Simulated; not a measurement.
# Rb2Al: a trial structure relaxed, part 2 of 2

Aim: relax Rb2Al from this start, MgGa2 type (P6_3/mmc, No. 194), and see where it ends.

DFT PBE, scalar-relativistic, plane waves, PAW. The steps go on from the part before.

## Step 4: Coarse relaxation (candidate A)

Contents of input.yaml:

```yaml
crystal:
  lattice:
    - [6.5760394474, 0.0, 0.0]
    - [-3.2880197237, 5.6950172177, 0.0]
    - [0.0, 0.0, 3.5691854257]
  atoms:
    - { symbol: Rb, position: [0.3333333333, 0.6666666667, 0.0] }
    - { symbol: Rb, position: [0.6666666667, 0.3333333333, 0.0] }
    - { symbol: Al, position: [0.0, 0.0, 0.5] }
basis:
  ecutwfc: 420
kpoints:
  mp_grid: { grid: [3, 3, 6] }
hamiltonian:
  xc: pbe
scf:
  occupations: { method: gaussian, width: 0.1 }
  lower_state_search: "off"
output:
  forces: true
  stress: true
  eigenvalues: true
relax:
  adjacent_minimum: "off"
  f_tol: 0.04
  max_steps: 70
  cell: { stress_tol: 0.4 }
```

Launch:

```bash
$ dft run input.yaml --threads 1 --pin off --max-ram 2560MiB --backend cpu --events-out ev --progress --plain --runs-dir out
```

Standard output (excerpt; [...] marks lines left out):

```text
Warning: RAYON_NUM_THREADS=1 ignored (pool sized by the plan → 1); use --threads N
[...]
Pseudopotentials: kind: paw
Pseudopotential: Rb, paw, valence charge 9, recommended cutoff 420 eV (normal), Rb.paw
Pseudopotential: Al, paw, valence charge 3, recommended cutoff 420 eV (normal), Al.paw
Functional definition: PBE
[...]
Crystal: 3 atoms, lattice volume = 133.668 Å³
Basis set: ecut = 420 eV, 2591 PW (Γ), exchange–correlation on 90×90×48 points (8 copies of the dense FFT grid, shifted against one another)
Bands: 15, of which v1, the nominal top of the filled ones, is band 11 counted from 1 (10 counted from 0)
Symmetry: 24 space group operations
Space group: P6/mmm (ITA 191), of the structure as read, at distance tolerance 5.1e-5 Å
k-points: 12 of 54
[...]
SCF iter   1: F=—  HF=-7070.750086 eV  |F-HF|=—  |Δ(HF+E_count)|=         —  Δρ=2.46e-3  dr2=1.74e-2  ethr=1.77e-3  ⟨swp⟩=7.4  Hψ=1113  notcnv=0
[...]
--- Stress (GPa, compression-positive) ---
        0.014821      -0.000000       0.000000
       -0.000000       0.014821      -0.000000
        0.000000      -0.000000       0.078565
  P = ⅓ Tr σ = 0.0361 GPa (0.361 kbar)
--- Band table (eV; the first three rows and the last of 12) ---
  k-point 0: bands = ["-24.5113", "-24.4386", "-8.7827", "-8.7827", "-8.3693", "-8.3693", "-8.2013", "-8.1208", "-0.8640", "3.8383", "3.8383", "4.4288", "6.6759", "6.7665", "6.7665"]
[...]
--- Relaxed structure (1 steps of the walk, 1 accepted, 1 SCFs on fresh bases) ---
  F+E_penalty+E_count = -7070.74736576 eV   max|allowed force component| = 4.318e-17 eV/Å   (the final SCF, on the basis selected at the relaxed cell)
  cell:  # Å, volume = 133.6683 Å³
    - [6.5760394473786485, 0.0, 0.0]
    - [-3.2880197236893243, 5.695017217718491, 0.0]
    - [0.0, 0.0, 3.5691854257]
  atoms:
    - { symbol: Rb, position: [0.33333333333333337, 0.6666666666666667, 0.0] }
    - { symbol: Rb, position: [0.6666666666666665, 0.33333333333333337, 0.0] }
    - { symbol: Al, position: [0.0, 0.0, 0.5] }
```

It took 1.7 s on 1 thread of Intel Xeon 6975P-C (Granite Rapids), shared host; peak memory 0.36 GiB.

Relaxation path:

| step | E - E(step 1) (eV/cell) | largest force component (eV/Å) | pressure (GPa) | volume (Å³) |
| --- | --- | --- | --- | --- |
| 1 | 0.0000 | 0.0000 | 0.04 | 133.67 |
| 2 | 0.0000 | 0.0000 | 0.04 | 133.67 |

Step 1 is the start. Step 2 repeats the geometry before it on a plane-wave basis chosen anew for that cell, so its energy need not be comparable with the rows above.

|  | before | after | change |
| --- | --- | --- | --- |
| a (Å) | 6.576 | 6.576 | 0.0 % |
| b (Å) | 6.576 | 6.576 | 0.0 % |
| c (Å) | 3.569 | 3.569 | 0.0 % |
| volume (Å³/atom) | 44.56 | 44.56 | 0.0 % |
| shortest distance (Å) | 3.569 | 3.569 | 0.0 % |
| space group (0.01 Å) | P6/mmm | P6/mmm | same |

Forces and stress were held to the start's 24 operations: a distortion of lower symmetry was not tested.

## Step 5: Full relaxation (candidate A)

Edit input.yaml of step 4 so:

```diff
@@ -12,3 +12,3 @@
 kpoints:
-  mp_grid: { grid: [3, 3, 6] }
+  mp_grid: { grid: [12, 12, 14] }
 hamiltonian:
@@ -17,3 +17,2 @@
   occupations: { method: gaussian, width: 0.1 }
-  lower_state_search: "off"
 output:
@@ -24,4 +23,4 @@
   adjacent_minimum: "off"
-  f_tol: 0.04
-  max_steps: 70
-  cell: { stress_tol: 0.4 }
+  f_tol: 0.01
+  max_steps: 80
+  cell: { stress_tol: 0.05 }
```

Launch:

```bash
$ dft run input.yaml --threads 1 --pin off --max-ram 2560MiB --backend cpu --events-out ev --progress --plain --runs-dir out
```

Standard output (excerpt; [...] marks lines left out):

```text
Warning: RAYON_NUM_THREADS=1 ignored (pool sized by the plan → 1); use --threads N
[...]
[... 4 set-up lines as earlier in the session ...]
[...]
Crystal: 3 atoms, lattice volume = 133.668 Å³
Basis set: ecut = 420 eV, 2591 PW (Γ), exchange–correlation on 90×90×48 points (8 copies of the dense FFT grid, shifted against one another)
Bands: 15, of which v1, the nominal top of the filled ones, is band 11 counted from 1 (10 counted from 0)
[... 2 set-up lines as earlier in the session ...]
k-points: 152 of 2016
[...]
SCF iter   1: F=—  HF=-7070.789579 eV  |F-HF|=—  |Δ(HF+E_count)|=         —  Δρ=1.91e-3  dr2=2.26e-2  ethr=1.77e-3  ⟨swp⟩=7.1  Hψ=14044  notcnv=0
[...]
       -0.000000      -0.000000       0.033226
  P = ⅓ Tr σ = 0.0333 GPa (0.333 kbar)
--- Band table (eV; the first three rows and the last of 152) ---
  k-point 0: bands = ["-24.6322", "-24.5564", "-8.9137", "-8.9137", "-8.4901", "-8.4901", "-8.4139", "-8.3256", "-0.9114", "3.7700", "3.7700", "4.3184", "6.5399", "6.6504", "6.6504"]
[...]
--- Relaxed structure (3 steps of the walk, 3 accepted, 1 SCFs on fresh bases) ---
  F+E_penalty+E_count = -7070.79272573 eV   max|allowed force component| = 9.560e-17 eV/Å   (the final SCF, on the basis selected at the relaxed cell)
  cell:  # Å, volume = 136.7940 Å³
    - [6.548249592204959, 1.6513436050420534e-34, -8.772762901785907e-35]
    - [-3.2741247961024795, 5.670950497170585, -2.3172381382167108e-35]
    - [-4.761470447787139e-35, -4.2012974539298293e-35, 3.6837141142775844]
  atoms:
    - { symbol: Rb, position: [0.33333333333333337, 0.6666666666666667, 2.6727647100921956e-51] }
    - { symbol: Rb, position: [0.6666666666666667, 0.33333333333333337, 0.0] }
    - { symbol: Al, position: [-1.9263138458217864e-34, -3.3817807229717006e-35, 0.5] }
```

Run time: 32 s. Hardware: 1 thread of Intel Xeon 6975P-C (Granite Rapids), shared host; peak memory 0.59 GiB.

The steps of the relaxation:

```csv
step,energy from step 1 (eV/cell),largest force component (eV/Å),pressure (GPa),volume (Å³)
1,0.0000,0.0000,0.15,133.67
2,-0.0027,0.0000,0.13,134.27
3,-0.0075,0.0000,0.03,136.79
4,-0.0076,0.0000,0.03,136.79
```

Step 1 is the start. Step 4 repeats the geometry before it on a plane-wave basis chosen anew for that cell, so its energy need not be comparable with the rows above.

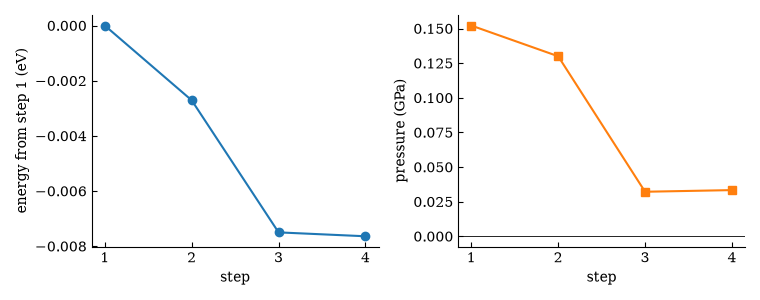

Energy and pressure along the relaxation.

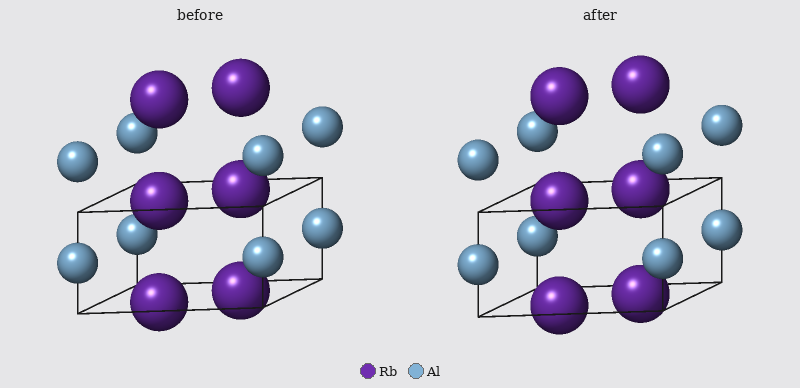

The structure before (left) and after (right) the relaxation, drawn at the same scale.

|  | before | after | change |
| --- | --- | --- | --- |
| a (Å) | 6.576 | 6.548 | -0.4 % |
| b (Å) | 6.576 | 6.548 | -0.4 % |
| c (Å) | 3.569 | 3.684 | +3.2 % |
| volume (Å³/atom) | 44.56 | 45.60 | +2.3 % |
| shortest distance (Å) | 3.569 | 3.684 | +3.2 % |
| space group (0.01 Å) | P6/mmm | P6/mmm | same |

The run keeps the 24 symmetry operations of the start, so it could not have lowered the symmetry.

## Step 6: What came out

This closing draws on all 2 parts. Changes of volume or cell count from the first structure of part 1.

Formation energies count from the elements, computed with the same settings in runs not shown here.

Rows marked E are candidates relaxed earlier by the same steps.

| candidate | start | space group at the end | atoms | volume (Å³/atom) | energy above the lowest (meV/atom) | gap on the mesh (eV) | formation energy (eV/atom) |
| --- | --- | --- | --- | --- | --- | --- | --- |
| E1 | rutile type (P4_2/mnm, No. 136) | P4_2/mnm | 6 | 60.19 | 0.0 | 0.00 | +0.472 |
| A | MgGa2 type (P6_3/mmc, No. 194) | P6/mmm | 3 | 45.60 | 0.7 | 0.00 | +0.472 |

In words: E1 and A end within 0.7 meV/atom of each other, too close to rank at this accuracy. The ranking holds among these candidates alone. Candidate A ended in another space group than at the start: P6_3/mmc to P6/mmm. The lowest formation energy here, +0.47 eV/atom, is positive, so the elements lie lower than the structures tried; another structure of the compound can lie lower.
